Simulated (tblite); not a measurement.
# Run report: C2H9NSi2, molecular dynamics (part 1 of 3)

System: C2H9NSi2.
Method: GFN2-xTB Langevin dynamics, gas phase (tblite 0.8.0).

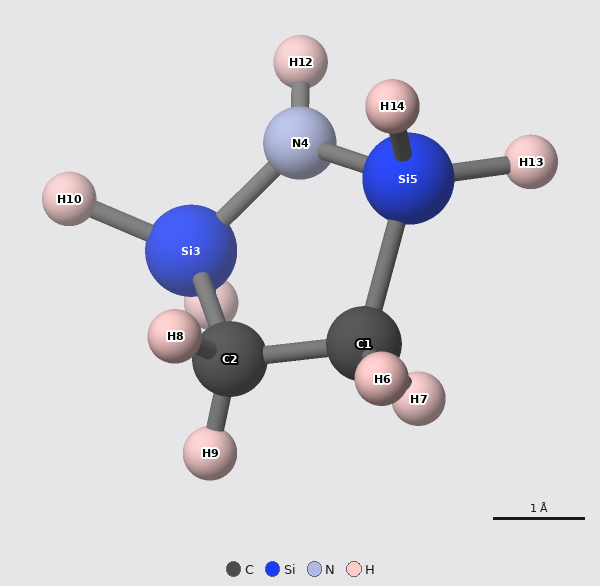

The structure as given in the input (ball-and-stick view, seen at a tilt; atoms are numbered from 1 in the order of the input).

Results in brief:

- outcome: finished
- mean temperature over the second half: 772 K
- trajectory: 41 frames kept, 1000 fs
- hardware: 1 CPU thread, shared host
- wall time: 39 s
- peak memory: 0.18 GiB

Input:
```
{"job": {"kind": "md", "xc": "GFN2-xTB", "basis": "xTB", "temperature": 600, "steps": 2000, "every": 50}, "charge": 0, "multiplicity": 1}
C      0.328110    -1.085399    -0.737751
C     -0.913744    -0.986177     0.156222
Si    -1.250404     0.843540     0.545618
N      0.393098     1.375742     0.405320
Si     1.562809     0.272791    -0.242292
H      0.756105    -2.087689    -0.690928
H      0.030301    -0.927668    -1.775916
H     -0.722442    -1.515979     1.091062
H     -1.761961    -1.487209    -0.311756
H     -1.755764     1.076318     1.901831
H     -2.114684     1.498967    -0.445227
H      0.659455     2.304642     0.679445
H      2.265716     0.868488    -1.383858
H      2.522727    -0.150840     0.786062
```

The first line tells a small driver script what to run in tblite; the rest is the geometry in Å.

Command:
```bash
OMP_NUM_THREADS=1 python <driver script> task.json out
```

The program's output:
```
t/fs     T/K      E/eV
    0.0   464.8   -415.95876
   25.0   284.3   -415.18286
   50.0   381.8   -414.94090
   75.0   752.2   -415.04430
  100.0   864.8   -415.01168
  125.0   588.0   -414.79649
  150.0   776.5   -414.50248
  175.0   973.6   -414.72183
  200.0   737.6   -413.68476
  225.0   970.2   -414.64975
  250.0   774.0   -414.18026
  275.0   981.4   -414.72891
  300.0   789.4   -414.37717
  325.0   940.8   -414.86504
  350.0   995.6   -414.93948
  375.0   547.3   -414.52434
  400.0   683.2   -414.51107
  425.0   677.2   -414.51058
  450.0   651.7   -414.45587
  475.0   957.9   -414.52062
  500.0   885.9   -414.30629
  525.0   865.5   -414.63072
  550.0   744.1   -414.29753
  575.0   852.0   -414.42576
  600.0   614.9   -414.00974
  625.0   669.8   -414.47230
  650.0   881.9   -414.50488
  675.0   791.8   -414.26754
  700.0   541.7   -414.52407
  725.0   635.6   -414.76701
  750.0   689.1   -414.78803
  775.0   905.2   -414.58591
  800.0   794.7   -414.50396
  825.0   572.6   -413.81784
  850.0   690.4   -414.27781
  875.0   996.8   -414.84481
  900.0   987.7   -414.45565
  925.0   760.4   -414.63222
  950.0   578.1   -414.27940
  975.0   835.3   -414.89176
 1000.0   924.9   -415.07619
```

Trajectory as extended XYZ (Å, eV, eV/Å), 41 frames, from step=0 to step=40:
```
14
Properties=species:S:1:pos:R:3:forces:R:3 step=0 time_fs=0.0 energy=-415.95876 temperature=464.8
C     0.3281   -1.0854   -0.7378    0.0066   0.0051  -0.0033
C    -0.9137   -0.9862    0.1562    0.0027  -0.0035  -0.0024
Si   -1.2504    0.8435    0.5456    0.0013  -0.0011  -0.0007
N     0.3931    1.3757    0.4053    0.0028  -0.0027  -0.0032
Si    1.5628    0.2728   -0.2423    0.0065   0.0017   0.0025
H     0.7561   -2.0877   -0.6909   -0.0028   0.0015  -0.0006
H     0.0303   -0.9277   -1.7759   -0.0009  -0.0006  -0.0021
H    -0.7224   -1.5160    1.0911    0.0057  -0.0010   0.0013
H    -1.7620   -1.4872   -0.3118   -0.0083   0.0009   0.0038
H    -1.7558    1.0763    1.9018    0.0002   0.0009   0.0023
H    -2.1147    1.4990   -0.4452   -0.0017   0.0016  -0.0002
H     0.6595    2.3046    0.6794   -0.0037   0.0002  -0.0028
H     2.2657    0.8685   -1.3839   -0.0013  -0.0034   0.0062
H     2.5227   -0.1508    0.7861   -0.0070   0.0004  -0.0008
14
Properties=species:S:1:pos:R:3:forces:R:3 step=1 time_fs=25.0 energy=-415.18286 temperature=284.3
C     0.3091   -1.1537   -0.7116    0.0649   0.3609  -2.4070
C    -1.0408   -0.9368    0.0501    0.7015  -1.8452   0.6032
Si   -1.2429    0.8811    0.5788    1.6022  -0.0660   0.5428
N     0.4587    1.3903    0.4778   -0.3076  -0.3549  -0.7005
Si    1.5903    0.2297   -0.2513   -0.7497   0.2407   0.4716
H     0.7003   -2.2322   -0.6437   -0.6750   1.5973  -0.1566
H     0.1814   -0.9064   -1.9086   -0.0452  -0.8948   2.4952
H    -0.8609   -1.6455    0.9463   -0.8932   1.1010  -1.0440
H    -1.9697   -1.2937   -0.5189    1.4367   0.2304   0.7281
H    -1.7404    1.3300    1.8872    0.1051  -0.2453  -0.0250
H    -2.1308    1.3450   -0.4177   -0.7462   0.7606  -0.9038
H     0.6912    2.3743    0.3390   -0.2796  -0.5524   0.2773
H     2.3202    0.8648   -1.3792   -0.2213  -0.2301   0.1704
H     2.5467   -0.1127    0.8092    0.0074  -0.1023  -0.0518
14
Properties=species:S:1:pos:R:3:forces:R:3 step=2 time_fs=50.0 energy=-414.94090 temperature=381.8
C     0.2203   -1.0161   -0.7259   -1.5748  -2.0494  -2.7632
C    -1.0428   -0.8737    0.1133    0.0200  -1.3419   0.6894
Si   -1.2049    0.9692    0.5696   -0.2692  -0.6660   0.5055
N     0.4643    1.3457    0.3341    0.9979  -0.2587   0.1444
Si    1.5880    0.1175   -0.2323    0.4941   0.3967   0.2283
H     0.5984   -2.0382   -0.5844   -0.1639  -0.0213  -0.3413
H    -0.1625   -1.0220   -1.8935    1.3170   0.3509   2.4470
H    -0.9117   -1.6409    0.9898   -0.4570   1.7184  -0.9997
H    -1.8938   -1.2583   -0.4494   -0.0650  -0.0036   0.0716
H    -1.5299    0.8075    2.0122   -0.1483   0.5314  -0.1832
H    -1.8984    2.0124   -0.2216   -0.0468  -0.4426   0.2212
H     0.7900    1.8931    1.0950    0.5253   0.7813   0.2103
H     2.2820    0.3924   -1.5230    0.0674   0.2816   0.5863
H     2.5077   -0.5486    0.8469   -0.6967   0.7234  -0.8164
14
Properties=species:S:1:pos:R:3:forces:R:3 step=3 time_fs=75.0 energy=-415.04430 temperature=752.2
C     0.0947   -1.2036   -0.7872    1.1313   2.4317  -0.2231
C    -1.0486   -0.7986    0.0977    1.1128  -1.0963   4.0005
Si   -1.1668    1.0119    0.6119    0.6183   1.1858  -0.7090
N     0.5746    1.3759    0.3795   -1.2019   0.2156  -0.0272
Si    1.5845    0.0547   -0.2515   -2.5895  -0.2182   0.4086
H     0.3082   -2.2402   -0.8560    0.2699  -0.8902   0.5444
H    -0.2147   -0.9409   -1.7974    0.1427   0.2553  -0.3017
H    -0.9174   -1.3400    1.2018   -0.1613   0.8411  -2.3243
H    -1.9608   -1.1683   -0.2278   -1.6733  -0.7272  -0.7171
H    -1.5520    1.4892    1.9714    0.1742  -0.3633  -0.3301
H    -2.2539    1.6464   -0.3059    0.8555  -0.2520   0.4708
H     0.8357    2.3810    0.3943   -0.0595  -1.3611  -0.0550
H     2.2855    0.7450   -1.2476    0.9280   0.3513  -1.2034
H     2.3565   -0.4667    0.8332    0.4528  -0.3727   0.4669
14
Properties=species:S:1:pos:R:3:forces:R:3 step=4 time_fs=100.0 energy=-415.01168 temperature=864.8
C     0.0950   -1.0578   -0.7876   -0.8525  -0.7605   1.8549
C    -1.0389   -0.8441    0.2592    0.6354   1.3018  -0.7387
Si   -1.1166    1.0796    0.5947    0.6528  -0.5269  -2.2751
N     0.6269    1.3341    0.2771   -2.0520   2.1152   0.3251
Si    1.4781   -0.0245   -0.2315    3.4733   0.6696  -1.1823
H     0.4072   -2.0503   -0.9109    0.3702  -2.0516   0.7816
H    -0.2033   -0.9188   -1.7573   -1.2163   1.4071  -2.3256
H    -0.8274   -1.3204    1.1889    0.4092  -0.5259   0.5658
H    -1.9485   -1.2598   -0.1027   -0.8260  -0.2351  -0.2915
H    -1.5578    1.5722    1.8542   -0.0908   0.1827   0.7165
H    -1.9719    1.6804   -0.5521    0.5503  -0.2729   0.8005
H     0.9215    2.2653   -0.0033   -0.1078  -0.4026   0.3339
H     2.7010    0.2788   -1.2824   -1.4102  -0.3045   0.9599
H     2.0900   -0.4018    1.0112    0.4643  -0.5966   0.4749
14
Properties=species:S:1:pos:R:3:forces:R:3 step=5 time_fs=125.0 energy=-414.79649 temperature=588.0
C    -0.0014   -1.1191   -0.7556    0.4848  -0.1300  -0.0203
C    -1.0575   -0.8046    0.3235   -2.8553   1.5990  -5.2603
Si   -1.0870    1.0903    0.4652   -0.6307   0.0514   0.9689
N     0.5938    1.4426    0.1496    0.6429  -1.1147   0.3540
Si    1.5264   -0.0426   -0.1272   -2.0649  -1.4578   1.3842
H     0.1308   -2.2142   -0.8502    0.3006   0.4367   0.3660
H    -0.2058   -0.8300   -1.8104   -0.4837   0.2362   0.8416
H    -0.7616   -1.1461    1.1880    1.8109  -1.9311   4.4483
H    -2.1002   -1.2700    0.1882    1.2863   0.5266  -0.4033
H    -1.4751    1.1631    1.9943    0.2033   0.4713  -1.2035
H    -1.7183    1.9652   -0.5571   -0.1257  -0.3434   0.4734
H     0.9618    2.1308    0.7821    0.3464   0.1637  -0.1692
H     2.4496   -0.0075   -1.1662    1.2364   0.4390  -1.0567
H     1.9980   -0.9497    1.0648   -0.1513   1.0530  -0.7231
14
Properties=species:S:1:pos:R:3:forces:R:3 step=6 time_fs=150.0 energy=-414.50248 temperature=776.5
C     0.0509   -1.1102   -0.6095   -1.6544  -3.2778  -1.6030
C    -1.1380   -0.7814    0.3039   -1.7925   4.2435  -4.5648
Si   -1.0781    1.1349    0.4623    1.0139  -0.7825  -1.3014
N     0.6066    1.3708    0.0211   -0.9551  -1.0557   0.3606
Si    1.5421   -0.1230   -0.0664   -0.2771   1.9220  -2.2963
H    -0.0592   -2.3254   -0.7253    1.1675   2.4504   0.3497
H    -0.0873   -0.7949   -1.6925   -0.2683  -0.1013   1.2023
H    -1.1976   -1.3778    1.0799    0.0377  -2.5372   3.8349
H    -2.2165   -0.8208   -0.1934    1.9893  -0.7287   0.3607
H    -1.3449    2.0051    1.5111   -0.2987   0.7915   1.7983
H    -2.0516    1.6063   -0.5250   -0.0111   0.0864  -0.4255
H     0.9390    2.3091    0.0096    0.4516   0.1586  -0.0066
H     2.5800    0.2819   -1.0771   -0.3626  -0.4585   0.2147
H     2.1838   -0.4051    1.1150    0.9598  -0.7108   2.0765
14
Properties=species:S:1:pos:R:3:forces:R:3 step=7 time_fs=175.0 energy=-414.72183 temperature=973.6
C     0.0512   -1.2323   -0.5215    0.6097  -3.0233  -0.1601
C    -1.2018   -0.7295    0.1793    1.6286   2.6300  -0.3689
Si   -1.0824    1.2175    0.4424    0.8389  -1.1474  -1.0011
N     0.6105    1.3141   -0.0640   -0.9011   1.8695  -0.1733
Si    1.5490   -0.1053   -0.0116    0.9711  -1.4196  -1.1671
H     0.2514   -2.3927   -0.1607   -0.4166   2.4168  -0.8138
H    -0.0302   -1.3397   -1.6563   -0.1297   0.3517   1.4509
H    -1.0730   -0.8452    1.2115   -0.1120  -1.5957   1.4744
H    -2.1634   -0.9756   -0.1415   -1.0134  -0.9836  -0.6217
H    -1.4035    1.3608    1.8551    0.1484   0.4591   0.1521
H    -1.9111    1.9617   -0.4621   -0.2282   0.4834  -0.2256
H     0.8239    2.0518   -0.7391    0.0850  -0.3680   0.6971
H     2.7822   -0.1186   -1.0739   -1.3335   0.1242   1.0639
H     2.0765   -0.4438    1.3371   -0.1471   0.2030  -0.3069
14
Properties=species:S:1:pos:R:3:forces:R:3 step=8 time_fs=200.0 energy=-413.68476 temperature=737.6
C     0.1687   -1.3849   -0.4209   -1.8260  -1.8580   1.5255
C    -1.1127   -0.7197    0.2275    1.7535   1.5680  -4.8794
Si   -1.0698    1.2630    0.3405    0.8893   0.7524   0.1465
N     0.5874    1.3752   -0.1711   -0.5622  -2.0012  -0.3323
Si    1.4480   -0.1459    0.0236    0.3475   0.2260   2.0817
H     0.2974   -2.5515   -0.1884   -0.1628   2.4590   0.2974
H    -0.0469   -1.4493   -1.4569   -0.0214   0.3312  -1.0753
H    -1.3445   -0.6042    1.1712   -0.8912  -2.0807   4.5998
H    -1.9041   -0.8224   -0.4382   -1.7828  -1.2159  -0.5730
H    -1.0578    1.3216    1.8364   -0.2522   0.4312  -0.1413
H    -1.8054    2.5253   -0.0928    0.3312  -1.0768  -0.0373
H     1.0895    2.0893    0.2363    1.0454   1.9484   0.5191
H     2.5706   -0.0509   -0.7820    1.5400   0.1565  -1.1562
H     1.9326   -0.4887    1.4763   -0.4083   0.3599  -0.9753
14
Properties=species:S:1:pos:R:3:forces:R:3 step=9 time_fs=225.0 energy=-414.64975 temperature=970.2
C     0.0162   -1.2279   -0.4185   -1.2848  -0.2077   1.4336
C    -1.2937   -0.7092    0.2823    0.5717   2.8950   0.8980
Si   -1.0077    1.2225    0.3265   -0.7188   0.3615  -0.3511
N     0.6395    1.3418   -0.1494    1.1784   0.7994   0.0193
Si    1.5347   -0.1703    0.0404   -0.3970   0.9623   0.2724
H     0.0224   -2.2068   -0.0588    1.0011  -2.0230   1.2902
H    -0.1751   -1.5095   -1.4225   -0.1096   0.9978  -1.4577
H    -1.3831   -0.8364    1.4289    0.0156  -1.1870  -2.0898
H    -2.2369   -0.8017   -0.3111    0.9230  -0.7895   0.9601
H    -1.3669    2.0738    1.5241    0.2134  -0.5678  -0.5616
H    -1.8250    1.4878   -0.8546   -0.1788   0.7856  -0.1441
H     1.1230    2.2610   -0.3247   -0.8550  -1.5471   0.4284
H     2.7638    0.1063   -0.7266   -0.2341  -0.4003  -0.0162
H     1.9030   -0.3764    1.5005   -0.1249  -0.0791  -0.6814
14
Properties=species:S:1:pos:R:3:forces:R:3 step=10 time_fs=250.0 energy=-414.18026 temperature=774.0
C    -0.0215   -1.1818   -0.4004   -2.0014   0.7448  -1.3309
C    -1.2507   -0.6817    0.4396    1.8151   1.3569   1.1364
Si   -1.0521    1.2079    0.2006   -0.8039   1.2550   1.4447
N     0.6704    1.3201    0.1487    0.0736  -1.9077   0.6994
Si    1.5754   -0.1779   -0.0153   -0.7950  -0.7106   0.9636
H    -0.4147   -2.1416   -0.5184    1.3600  -2.6749   0.4741
H    -0.1871   -0.9201   -1.4771    0.0736   0.7257   0.2676
H    -0.9615   -1.1484    1.4977   -1.4973   1.2447  -1.9029
H    -2.2619   -0.8437    0.0485    0.5521  -1.0780   0.3653
H    -1.7171    2.0248    1.3237    0.5421  -0.5799  -0.4124
H    -1.4894    2.0577   -0.9416   -0.0986  -0.6005  -0.0944
H     1.0024    2.0455   -0.3910    0.8526   1.8419  -0.8794
H     2.3045   -0.3030   -1.3018    0.1904   0.1863   0.5328
H     2.1624   -0.4689    1.3964   -0.2633   0.1964  -1.2638
14
Properties=species:S:1:pos:R:3:forces:R:3 step=11 time_fs=275.0 energy=-414.72891 temperature=981.4
C     0.0002   -1.1789   -0.4804   -2.2129  -2.6254  -2.5156
C    -1.1423   -0.6040    0.4126    5.3935   1.1416   0.7737
Si   -1.0930    1.2806    0.1730    0.7932  -0.2605   0.7340
N     0.6688    1.2537    0.2778    0.7716   1.4809   0.0884
Si    1.5003   -0.2193   -0.0448    0.4719   0.6762  -0.8755
H     0.0315   -2.3206   -0.4162    0.3726   1.1932   0.9319
H    -0.2760   -1.2291   -1.6059    0.3565   1.1209   1.2487
H    -0.6011   -0.8628    1.3802   -1.5913   0.5694  -0.3538
H    -1.9943   -1.0897    0.3096   -3.7290  -2.1147  -0.3739
H    -1.3285    1.9280    1.4720   -0.4556   0.2206  -0.2337
H    -1.8216    1.7391   -1.0385    0.3311  -0.0309   0.3292
H     1.2604    2.0802    0.5438   -1.1065  -1.0894  -0.5275
H     2.5995   -0.2156   -0.9742    0.1548   0.3211  -1.0792
H     2.3100   -0.6809    0.9994    0.4501  -0.6031   1.8533
14
Properties=species:S:1:pos:R:3:forces:R:3 step=12 time_fs=300.0 energy=-414.37717 temperature=789.4
C    -0.0603   -1.3039   -0.4666   -0.2259   1.2689  -1.6990
C    -1.2161   -0.5895    0.2303    0.3422   0.2907   3.8188
Si   -1.0074    1.3383    0.1253    1.6238  -0.5461   0.8542
N     0.7542    1.3050    0.3831   -0.7160  -0.0248  -0.1313
Si    1.4837   -0.2866    0.0318   -0.8786   1.1223   1.2283
H     0.2836   -2.3403   -0.5278   -1.1131  -0.2658   1.2288
H    -0.5548   -1.1735   -1.4381    1.3967   0.1116  -0.8937
H    -1.2452   -0.7846    1.3464    0.6070   0.0585  -0.4665
H    -2.2156   -0.8670    0.0491   -1.0340  -0.6892  -1.3081
H    -1.6545    2.4059    0.9377    0.1990  -0.5985  -0.0158
H    -1.3327    1.5838   -1.2308   -0.2878   0.4561  -1.1976
H     1.2657    2.1219    0.7476   -0.4834  -0.9140  -0.4962
H     2.4856    0.0461   -1.0139   -0.0474  -0.4528   0.4568
H     1.5677   -0.7998    1.5459    0.6176   0.1830  -1.3787
```
